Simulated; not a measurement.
# 1T-NbSTe bilayer (like faces together) in a perpendicular field

Aim: how the 1T-NbSTe bilayer (like faces together) screens a field along its normal, and what the field does to its bands. A positive field points along +c.

Calculated with an electronic-structure code; plane-wave DFT, PBEsol-D3(BJ), built-in PAW.

### Step 1. Set-up

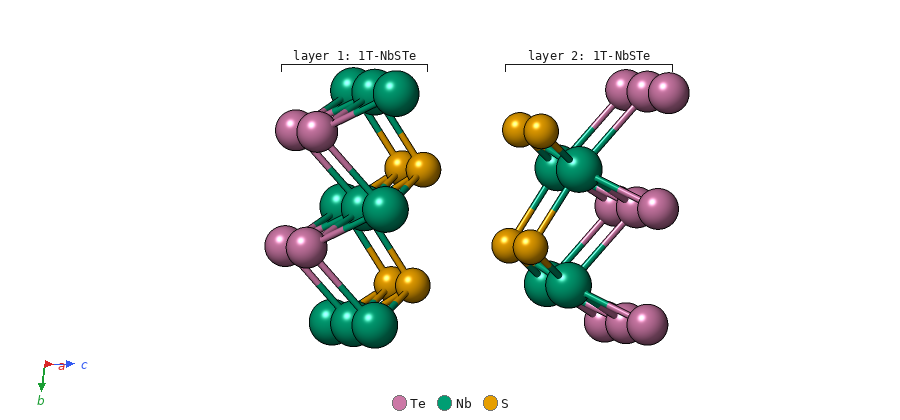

The starting structure, seen from the side, with the c axis across the page (tellurium pink, niobium teal, sulfur orange). 2×2×1 cells are drawn. Bonds to atoms that aren't drawn are left out. Some periodic images of atoms are drawn too.

The cell holds 6 atoms: 2 Te, 2 Nb and 2 S. Cell: a = 3.724 Å, b = 3.724 Å, c = 50.048 Å, α = 90.0°, β = 90.0°, γ = 120.0°. Regions: layer 1: 1T-NbSTe, 3 atoms (1 Te, 1 Nb and 1 S); layer 2: 1T-NbSTe, 3 atoms (1 Te, 1 Nb and 1 S). Vacuum lies along c.

### Step 2. Relaxing the slab

The starting cell is a guess, so the in-plane lattice and the atoms are relaxed first, with the slab cut off from its images along the normal.

input.yaml

```yaml
crystal:
  lattice:
    - [3.723864, 0.0, 0.0]
    - [-1.861932, 3.2249608242, 0.0]
    - [0.0, 0.0, 50.0479021658]
  atoms:
    - { symbol: Te, position: [0.6666666667, 0.3333333333, 0.4046123638] }
    - { symbol: Nb, position: [0.0, 0.0, 0.4427804476], spin: 1.0 }
    - { symbol: S, position: [0.3333333333, 0.6666666667, 0.4700287138] }
    - { symbol: Te, position: [0.0, 0.0, 0.5953876362] }
    - { symbol: Nb, position: [0.3333333333, 0.6666666667, 0.5572195524], spin: 1.0 }
    - { symbol: S, position: [0.6666666667, 0.3333333333, 0.5299712862] }
  periodic: [true, true, false]
magnetization:
  spin_polarized: true
kpoints:
  mp_grid: { grid: [12, 12, 1] }
hamiltonian:
  xc: pbesol
  dispersion: d3bj
scf:
  occupations: { method: fermi_dirac, width: 0.05 }
  convergence: { dr2_threshold: 1.0e-09 }
relax:
  f_tol: 0.004
  max_steps: 90
  cell: {}
output:
  write_potential: true
  write_density: true
  volumetric_format: npy
```

Run with:

```
$ dft run input.yaml --threads 4 --pin off --max-ram 6144MiB --backend cpu --events-out ev --progress --plain --runs-dir out
```

Numbers of over 12 decimals in the logs are rounded to 6 here.

The log of the run:

```text
Warning: relax.cell: scf.convergence.dr2_threshold = 1e-9 eV is looser than the 1.5701854066e-10 eV advised for a relaxation that steers and ends on the stress (1e-10 eV for each atom of the cell: 6, times the square of relax.cell.stress_2d_tol = 0.05 N/m over 19.5 Å (the atoms' height at the walk's start and 5 Å past either face), 2.558e-2 GPa, over a crystal's default 0.05). What an SCF threshold leaves in a stress goes as its square root, and in the free energy as the threshold itself, and one threshold admits the most on a small cell: [figures from the program's tests cut] Set scf.convergence.dr2_threshold to 1.5701854066e-10 eV or tighter. [rest of the remark cut]
Engine: dft, aarch64-unknown-linux-gnu
Pseudopotentials: kind: paw
Pseudopotential: Te, paw, valence charge 16, recommended cutoff 420 eV (normal), Te.paw
Pseudopotential: Nb, paw, valence charge 13, recommended cutoff 420 eV (normal), Nb.paw
Pseudopotential: S, paw, valence charge 6, recommended cutoff 420 eV (normal), S.paw
Functional definition: PBEsol
  exchange = pbesol_x
  correlation = pbesol_c
Crystal: 6 atoms, lattice volume = 601.041 Å³
Basis set: ecut = 420 eV, 11843 PW (Γ), exchange–correlation on 50×50×720 points (8 copies of the dense FFT grid, shifted against one another)
Bands: 44, of which v1, the nominal top of the filled ones, is band 35 counted from 1 (34 counted from 0)
Symmetry: 6 space group operations
Space group: P3m1 (ITA 156), of the structure as read, at distance tolerance 8.4e-5 Å
Magnetic group: BNS 156.49 (UNI 1279), of the structure as read, at distance tolerance 8.4e-5 Å
k-points: 19 of 144 (time reversal used)
Non-local potential: Te, projectors of the file, l = 0: 2, l = 1: 2, l = 2: 2, l = 3: 2
Non-local potential: Nb, projectors of the file, l = 0: 3, l = 1: 2, l = 2: 2, l = 3: 1
Non-local potential: S, projectors of the file, l = 0: 2, l = 1: 2, l = 2: 2
PAW form: soft (Blöchl's): semilocal exchange-correlation on the pseudo side does not see the compensation charge
PAW frozen core: Te, regenerated for the run's functional, and the local potential with it (the file was generated under x = pbe(κ = 0.804, μ = 0.219515), c = pbe(β = 0.066725))
PAW frozen core: Nb, regenerated for the run's functional, and the local potential with it (the file was generated under x = pbe(κ = 0.804, μ = 0.219515), c = pbe(β = 0.066725))
PAW frozen core: S, regenerated for the run's functional, and the local potential with it (the file was generated under x = pbe(κ = 0.804, μ = 0.219515), c = pbe(β = 0.066725))
PAW one-centre angular grid: Te, 590 points (default); XC on 64 Gauss nodes
PAW one-centre angular grid: Nb, 590 points (default); XC on 64 Gauss nodes
PAW one-centre angular grid: S, 110 points (default); XC on 64 Gauss nodes
Initial density: superposition of atomic densities (neutral atoms: chi_scale 0, normalization atom)
Starting moments: Σ|m| = 2 μB on 2 of 6 sites
Initial wavefunctions: pseudopotential atomic-orbital guess
Functional: x = pbesol(κ = 0.804, μ = 0.123457), c = pbesol(β = 0.046)
SCF iter   1: F=—  HF=-24569.986246 eV  |F-HF|=—  |Δ(HF+E_count)|=         —  Δρ=1.53e-2 (↑1.53e-2 ↓1.23e-2)  dr2=8.29e0  dr2_m=4.58e-2  M=1.393 μB ∫|m|=1.620 μB  β_m=0.30  ethr=3.10e-3  ⟨swp⟩=16.2  Hψ=11332  notcnv=0
Mixer restart at iter 1: flushing history
preconditioner: auto → LDOS  [metal: Δε(μ)=0.042 eV  Ē_g=7.375 eV  σ=0.050 eV  W_gap=0.21  n_scr=30 (ndim 8)  ℏωp=8.8 eV  f_vac=0.722  D(μ)=3.32/eV (n_scr^D=14)]
spin=Collinear: LDOS preconditioning applied to the charge; magnetization (m = ρ↑ − ρ↓) channel mixes plain (no charge-response kernel on spin).
SCF iter   2: F=—  HF=-24569.252551 eV  |F-HF|=—  |Δ(HF+E_count)|=   7.34e-1  Δρ=9.36e-3 (↑9.36e-3 ↓7.70e-3)  dr2=2.95e0  dr2_m=2.17e-2  M=1.339 μB ∫|m|=1.579 μB  β_m=0.49  ethr=3.10e-3  ⟨swp⟩=3.6  Hψ=3431  notcnv=0  defer=48
SCF iter   3: F=—  HF=-24569.202447 eV  |F-HF|=—  |Δ(HF+E_count)|=   5.01e-2  Δρ=2.46e-3 (↑2.35e-3 ↓2.46e-3)  dr2=6.62e-2  dr2_m=2.93e-3  M=1.223 μB ∫|m|=1.444 μB  β_m=0.63  ethr=3.10e-3  ⟨swp⟩=3.2  Hψ=3495  notcnv=0  defer=48
SCF iter   4: F=—  HF=-24569.244808 eV  |F-HF|=—  |Δ(HF+E_count)|=         —  Δρ=1.83e-3 (↑1.83e-3 ↓1.54e-3)  dr2=4.87e-3  dr2_m=1.48e-2  M=0.865 μB ∫|m|=1.031 μB  β_m=0.63  ethr=9.46e-5  ⟨swp⟩=4.0  Hψ=4092  notcnv=0  defer=31
SCF iter   5: F=—  HF=-24569.247365 eV  |F-HF|=—  |Δ(HF+E_count)|=   2.56e-3  Δρ=1.19e-3 (↑1.19e-3 ↓1.17e-3)  dr2=1.54e-4  dr2_m=7.62e-3  M=0.729 μB ∫|m|=0.866 μB  β_m=0.59  ethr=6.96e-6  ⟨swp⟩=3.2  Hψ=3164  notcnv=0  defer=31
SCF iter   6: F=—  HF=-24569.251694 eV  |F-HF|=—  |Δ(HF+E_count)|=   4.33e-3  Δρ=6.82e-4 (↑6.18e-4 ↓6.82e-4)  dr2=3.50e-4  dr2_m=2.28e-3  M=0.475 μB ∫|m|=0.560 μB  β_m=0.77  ethr=2.20e-7  ⟨swp⟩=5.1  Hψ=5158  notcnv=0  defer=31
SCF iter   7: F=—  HF=-24569.254029 eV  |F-HF|=—  |Δ(HF+E_count)|=   2.34e-3  Δρ=2.19e-4 (↑2.17e-4 ↓2.19e-4)  dr2=9.63e-5  dr2_m=2.38e-4  M=0.206 μB ∫|m|=0.237 μB  β_m=0.89  ethr=2.20e-7  ⟨swp⟩=4.3  Hψ=4745  notcnv=0  defer=31
SCF iter   8: F=—  HF=-24569.254549 eV  |F-HF|=—  |Δ(HF+E_count)|=   5.20e-4  Δρ=8.54e-5 (↑8.54e-5 ↓6.98e-5)  dr2=5.32e-5  dr2_m=2.35e-5  M=0.056 μB ∫|m|=0.063 μB  β_m=0.79  ethr=1.38e-7  ⟨swp⟩=4.1  Hψ=4203  notcnv=0  defer=31
SCF iter   9: F=—  HF=-24569.254562 eV  |F-HF|=—  |Δ(HF+E_count)|=   1.34e-5  Δρ=2.79e-5 (↑2.79e-5 ↓2.49e-5)  dr2=5.65e-6  dr2_m=3.18e-6  M=0.014 μB ∫|m|=0.015 μB  β_m=0.83  ethr=7.59e-8  ⟨swp⟩=3.0  Hψ=3678  notcnv=0  defer=31
SCF iter  10: F=—  HF=-24569.254565 eV  |F-HF|=—  |Δ(HF+E_count)|=   2.87e-6  Δρ=8.64e-6 (↑8.64e-6 ↓7.45e-6)  dr2=2.63e-7  dr2_m=3.07e-7  M=-0.007 μB ∫|m|=0.009 μB  β_m=0.92  ethr=8.08e-9  ⟨swp⟩=3.5  Hψ=3964  notcnv=0  defer=31
SCF iter  11: F=—  HF=-24569.254566 eV  |F-HF|=—  |Δ(HF+E_count)|=   8.54e-7  Δρ=4.73e-6 (↑4.63e-6 ↓4.73e-6)  dr2=5.25e-8  dr2_m=1.10e-7  M=-0.003 μB ∫|m|=0.004 μB  β_m=0.93  ethr=3.75e-10  ⟨swp⟩=3.8  Hψ=4083  notcnv=0  defer=31
SCF iter  12: F=—  HF=-24569.254566 eV  |F-HF|=—  |Δ(HF+E_count)|=   1.19e-7  Δρ=2.86e-6 (↑2.77e-6 ↓2.86e-6)  dr2=3.08e-8  dr2_m=4.07e-8  M=-0.001 μB ∫|m|=0.003 μB  β_m=0.96  ethr=7.49e-11  ⟨swp⟩=3.6  Hψ=3830  notcnv=0  defer=31
SCF iter  13: F=—  HF=-24569.254566 eV  |F-HF|=—  |Δ(HF+E_count)|=   2.86e-8  Δρ=2.09e-6 (↑2.03e-6 ↓2.09e-6)  dr2=7.73e-9  dr2_m=2.21e-8  M=0.001 μB ∫|m|=0.002 μB  β_m=0.98  ethr=4.40e-11  ⟨swp⟩=3.6  Hψ=3767  notcnv=0  defer=31
[...]
relax step   8: F+E_penalty+E_count = -24570.31557479 eV  Δ(F+E_penalty+E_count) = -6.753e-6 eV  max|allowed force component| = 3.228e-3 eV/Å  Δτ_max = 0.0028 Å  P = -0.042 N/m  Ω = 505.017 Å³  fix = [c, alpha, beta]  reactions: c -0.000 N/m  (8 SCF iters, accepted)
iter 1 solved again at ethr=3.33e-7 eV; its pass at ethr=3.10e-3 eV (dr2=2.33e-4 eV) is discarded
SCF iter   1: F=—  HF=-24570.315703 eV  |F-HF|=—  |Δ(HF+E_count)|=         —  Δρ=6.40e-7 (↑6.40e-7 ↓6.39e-7)  dr2=1.24e-8  dr2_m=3.17e-13  M=-0.000 μB ∫|m|=0.000 μB  β_m=0.65  ethr=3.33e-7  ⟨swp⟩=6.3  Hψ=18694  notcnv=0
eigensolver tolerance schedule: the retry pair's looser diagonalisation over-reported the residual by 18825.11 of it (diagonalisation noise at an unbounded share of the residual, at the tolerance the schedule requests for it); recorded, not acted on — ethr = c·dr2/N_el stays at c = 1.0e-1
preconditioner: auto → LDOS  [metal: Δε(μ)=0.036 eV  Ē_g=7.716 eV  σ=0.050 eV  W_gap=0.17  n_scr=26 (ndim 8)  ℏωp=9.6 eV  f_vac=0.728  D(μ)=5.79/eV (n_scr^D=22)]
spin=Collinear: LDOS preconditioning applied to the charge; magnetization (m = ρ↑ − ρ↓) channel mixes plain (no charge-response kernel on spin).
SCF iter   2: F=—  HF=-24570.315575 eV  |F-HF|=—  |Δ(HF+E_count)|=   1.29e-4  Δρ=5.05e-7 (↑5.05e-7 ↓5.05e-7)  dr2=7.63e-9  dr2_m=5.62e-14  M=-0.000 μB ∫|m|=0.000 μB  β_m=0.32  ethr=1.77e-11  ⟨swp⟩=6.3  Hψ=6722  notcnv=0
SCF iter   3: F=—  HF=-24570.315575 eV  |F-HF|=—  |Δ(HF+E_count)|=   2.28e-9  Δρ=2.78e-7 (↑2.78e-7 ↓2.78e-7)  dr2=2.26e-9  dr2_m=7.29e-14  M=-0.000 μB ∫|m|=0.000 μB  β_m=0.66  ethr=1.09e-11  ⟨swp⟩=2.2  Hψ=2210  notcnv=0
SCF iter   4: F=—  HF=-24570.315575 eV  |F-HF|=—  |Δ(HF+E_count)|=  6.91e-10  Δρ=1.38e-7 (↑1.38e-7 ↓1.38e-7)  dr2=1.35e-9  dr2_m=2.31e-14  M=-0.000 μB ∫|m|=0.000 μB  β_m=0.67  ethr=3.23e-12  ⟨swp⟩=2.9  Hψ=2841  notcnv=0
SCF iter   5: F=—  HF=-24570.315575 eV  |F-HF|=—  |Δ(HF+E_count)|=  3.53e-10  Δρ=1.24e-7 (↑1.23e-7 ↓1.24e-7)  dr2=1.10e-9  dr2_m=1.12e-14  M=-0.000 μB ∫|m|=0.000 μB  β_m=0.84  ethr=1.43e-12  ⟨swp⟩=14.4  Hψ=11102  notcnv=0
SCF iter   6: F=-24570.315575 eV  HF=-24570.315575 eV  |F-HF|=6.98e-10  |Δ(HF+E_count)|=  4.73e-11  Δρ=1.07e-7 (↑1.07e-7 ↓1.07e-7)  dr2=8.00e-10  dr2_m=2.98e-15  M=-0.000 μB ∫|m|=0.000 μB  ethr=1.43e-12  ⟨swp⟩=7.0  Hψ=7071  notcnv=0
the starting moments were not kept: the SCF closed with an absolute magnetisation of 3.5e-7 μB, where they sum to 2 μB in size (2 sites). That is at most 0.1 of that sum. Measured as dr2_m measures the in/out step, that magnetisation stands 1.0e-14 eV from none, at or under the dr2_threshold of 1.0e-9 eV: it is no larger than a step whose dr2_m would equal this threshold.
SCF 9 converged in 6 iterations: F = -24570.315575 eV  dr2 = 8.00e-10
relax step   9: F+E_penalty+E_count = -24570.31557479 eV  Δ(F+E_penalty+E_count) = +2.256e-10 eV  max|allowed force component| = 3.230e-3 eV/Å  Δτ_max = 0.0000 Å  P = -0.042 N/m  Ω = 505.017 Å³  fix = [c, alpha, beta]  reactions: c -0.000 N/m  stress off target by 4.23e-2 N/m on what of the cell is left free  SCF on the basis re-selected at this cell (its energy is not comparable with the rows above)  (6 SCF iters)
basis re-selected at this cell: Δ(F+E_penalty+E_count) = +2.256e-10 eV, ΔP = +0.000 N/m vs the last step (what re-selecting the basis moved, of the pressure what is left beyond the Pulay correction that the steps carried, after the strain that the cell walked since its last selection, with what the two solves' SCF thresholds leave and, on support functions, any second-order correction that the steps lacked; it is no  [...]
WARN: The output density's exchange-correlation potential varies sharply where the density is thin. Do not read a vacuum level from v_tot or v_xc, or from such a field of the output density. On a cell that repeats whose density bears no net charge and no dipole along the vacuum's axis use v_es (v_loc + v_h of the components); under efield.dipole_correction with no amplitude use v_es + v_field, which holds any externa [...]
SCF converged after 6 iterations
Magnetization: -0.0000 μB (35.0000 up, 35.0000 down)
Absolute magnetization: 0.0000 μB (∫|ρ↑−ρ↓|, with the PAW one-centre terms)
Spin contamination: 0.0000 ħ² per cell (⟨S²⟩ above its minimum at these occupations)
Per-site moments (μB) at R_I (Å): [(5.2716484580158024e-9, 1.148621), (-1.1123949552507112e-7, 1.005698), (-9.182819218694345e-9, 1.005698), (1.7766358692102274e-9, 1.148134), (-6.627595753752715e-8, 1.006839), (-6.801986073249884e-9, 1.006839)]
Free energy (F): -24570.315575 eV
Harris-Foulkes:  -24570.315575 eV  (|F-HF|=6.98e-10)
Internal energy: -24570.268465 eV  (E = F + TS)
E sigma→0 (E₀):  -24570.292020 eV
Entropy (-TS):   -0.047109 eV (-7.852 meV/atom)
Fermi energy:    -4.374302 eV
--- Per-component energies (eV) ---
  E_band       = -1820.983965
  E_kinetic    = 1369.345435
  E_local      = -369927.082184  (includes V_loc(G=0)·N_el)
  E_nonlocal   = -315.745426
  E_hartree    = 184426.015426
  E_xc         = -790.475605
  E_vxc        = -811.430015  (∫ρ·V_xc dr)
  E_paw        = -16373.551134  (= ΣΔE_a)
  E_vpaw       = -988.102122  (= ΣTr[D̂ρ^β])
  E_aug_tail   = -0.000346  (compensation charges beyond the density's cutoff)
  E_ewald      = 177042.290556
  E_disp       = -2.316134  (pairwise vdW)
  E_core_change = 1.250947  (= ΣΔE_core)
  E_smearing   = -0.047109  (= −TS)
  E_closure    = -0.000000  (closes the sum)
  Σ components = -24570.315575   (vs F -24570.315575, Δ=0.00e0)
--- Forces (eV/Å), atoms counted from 1 ---
  atom   1  Te    -0.00000000    -0.00000000     0.00311555
  atom   2  Nb     0.00000000     0.00000000     0.00005155
  atom   3  S      0.00000000     0.00000000    -0.00316901
  atom   4  Te    -0.00000000    -0.00000000    -0.00323019
  atom   5  Nb     0.00000000     0.00000000     0.00030796
  atom   6  S      0.00000000     0.00000000     0.00292480
  max |Σ_I F_I| component: 6.60e-7 eV/Å
--- 2D stress c σ (N/m, compression-positive) ---
       -0.042252       0.000000      -0.000000
       -0.000000      -0.042252      -0.000000
       -0.000000      -0.000000      -0.000000
  P = ½ c Tr σ = -0.0423 N/m
--- Band table (eV; the first three rows and the last of 38) ---
  k-point 0 ↑: bands = [... 31 lower, -4.2867, -4.2867, -4.2565, -4.2565, -3.3676, -3.3676, -3.2681, -3.2089, ... 5 higher]
  k-point 1 ↑: bands = [... 31 lower, -4.7763, -4.5650, -4.4934, -4.3700, -3.9130, -3.2204, -3.1086, -2.9668, ... 5 higher]
  k-point 2 ↑: bands = [... 31 lower, -5.9302, -4.9222, -4.8555, -4.4555, -4.2718, -3.2656, -2.8637, -2.7975, ... 5 higher]
  k-point 18 ↓: bands = [... 31 lower, -7.2440, -7.2324, -7.0498, -3.6013, -3.5782, -3.1370, -3.0902, -2.9284, ... 5 higher]
  the weakly bound empty levels are not read free of the cell's end (no_gap_told)
--- Relaxed structure (7 steps of the walk, 7 accepted, 2 SCFs on fresh bases) ---
  F+E_penalty+E_count = -24570.31557479 eV   max|allowed force component| = 3.230e-3 eV/Å   (the final SCF, on the basis selected at the relaxed cell)
  cell:  # Å, volume = 505.0166 Å³
    - [3.413458, 0, 0]
    - [-1.706729, 2.956141, 0]
    - [0, 0, 50.0479021658]
  atoms:
    - { symbol: Te, position: [0.666667, 0.333333, 0.406217] }
    - { symbol: Nb, position: [7.874119466444858e-19, 1.574823893288971e-18, 0.445523] }
    - { symbol: S, position: [0.333333, 0.666667, 0.474202] }
    - { symbol: Te, position: [-4.581586269523842e-19, -9.16317253904767e-19, 0.593792] }
    - { symbol: Nb, position: [0.333333, 0.666667, 0.554520] }
    - { symbol: S, position: [0.666667, 0.333333, 0.525747] }
```

Elapsed: 4.9 min, on 4 threads of Arm Neoverse V2, shared host; peak memory 1.5 GiB.

Relaxation path:

| step | energy less that of the first step (eV) | largest force component (eV/Å) | volume (Å³) |
| --- | --- | --- | --- |
| 1 | 0.0000 | 0.7550 | 601.04 |
| 2 | -0.7754 | 0.9130 | 543.52 |
| 3 | -1.0480 | 0.3458 | 506.22 |
| 4 | -1.0591 | 0.1790 | 503.73 |
| 5 | -1.0628 | 0.0275 | 505.24 |
| 6 | -1.0633 | 0.0038 | 505.02 |
| 7* | -1.0610 | 0.0043 | 505.02 |
| 8 | -1.0610 | 0.0032 | 505.02 |
| 9* | -1.0610 | 0.0032 | 505.02 |

Relaxation steps marked * repeat the geometry before them on a plane-wave basis chosen anew for their cell, so energy and pressure can jump there.

Forces are held to the 6 operations that the run works with; a distortion that breaks them can't arise in this run.

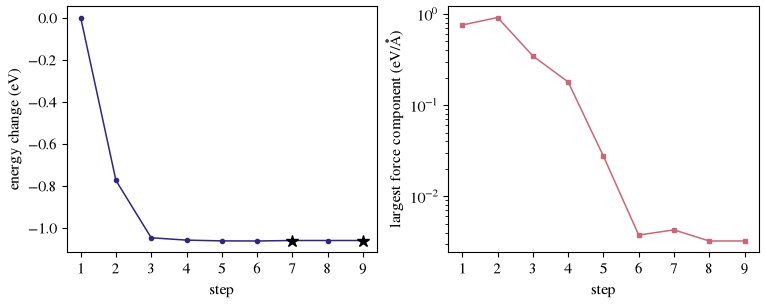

Energy and largest force along the relaxation. Stars mark steps on a basis chosen anew.

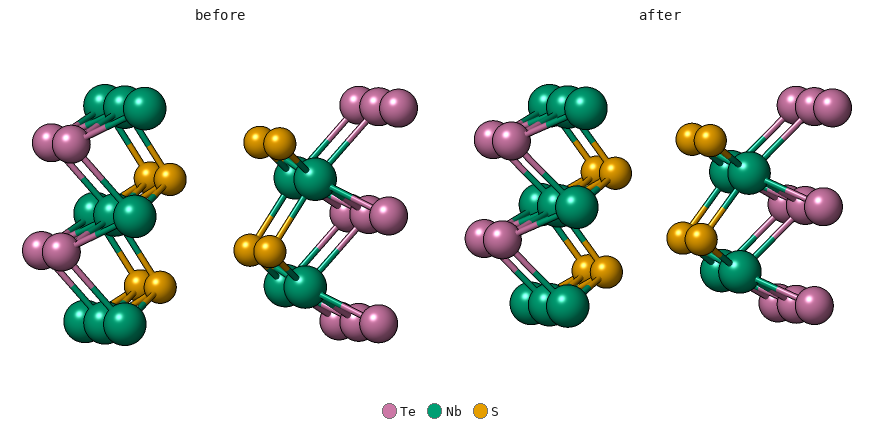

The structure before and after the relaxation, drawn at the same scale. Bonds to atoms that aren't drawn are left out.

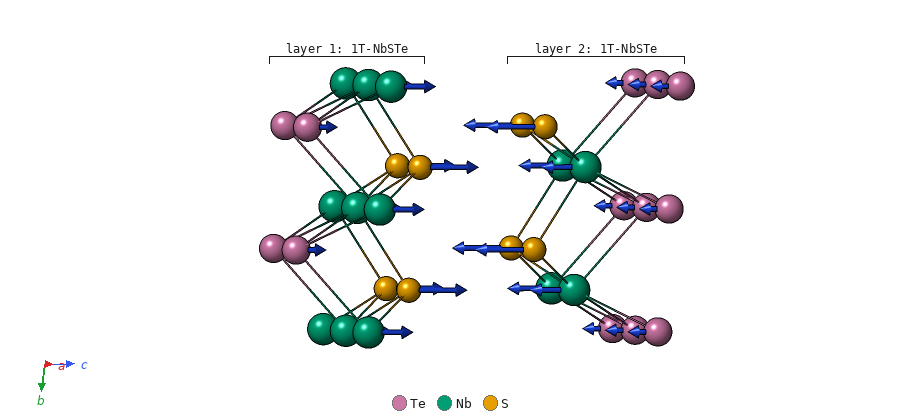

Displacements in the relaxation, exaggerated, measured against the changing cell; the longest in the cell stands for 0.21 Å. Bonds to atoms that aren't drawn are left out. 2×2×1 cells are drawn. Some periodic images of atoms are drawn too.

| cell as run | before | after | change |
| --- | --- | --- | --- |
| a (Å) | 3.724 | 3.413 | -8.3 % |
| b (Å) | 3.724 | 3.413 | -8.3 % |

The atoms that moved most (Å, along periodic axes as changes of fractional coordinates times the final cell, across vacuum about the mean position):

| atom | dx | dy | dz | length |
| --- | --- | --- | --- | --- |
| S6 | 0.000 | 0.000 | -0.211 | 0.211 |
| S3 | 0.000 | 0.000 | 0.209 | 0.209 |
| Nb2 | 0.000 | 0.000 | 0.137 | 0.137 |
| Nb5 | 0.000 | 0.000 | -0.135 | 0.135 |
| Te1 | 0.000 | 0.000 | 0.080 | 0.080 |
| Te4 | 0.000 | 0.000 | -0.080 | 0.080 |

Final coordinates:

```xyz
6
Lattice="3.4135 0.0000 0.0000 -1.7067 2.9561 0.0000 0.0000 0.0000 50.0479" Properties=species:S:1:pos:R:3
Te    1.7067    0.9854   20.3303
Nb    0.0000    0.0000   22.2975
S     0.0000    1.9708   23.7328
Te    0.0000    0.0000   29.7181
Nb    0.0000    1.9708   27.7526
S     1.7067    0.9854   26.3125
```

Numbers from this step:

| Quantity | Value |
| --- | --- |
| energy at zero smearing | -24570.2920 eV |

The lattice constant a goes from 3.724 to 3.413 Å.

(Part 1 of 4 ends here.)

[Logs are printed without paths, hosts, clocks, repeated set-up lines and the standing remarks that a program may print on its own settings, such as how far it seeks lower states.]

[Hosts, paths, dates, database ids (printed as entryN), source tags and the programs' standing remarks are cut or masked in the printed files.]

[Maps of the electrostatic potential energy from the program leave out the sawtooth potential of an applied field or a dipole correction, so their vacuum need not be flat; planar profiles and work functions include it.]
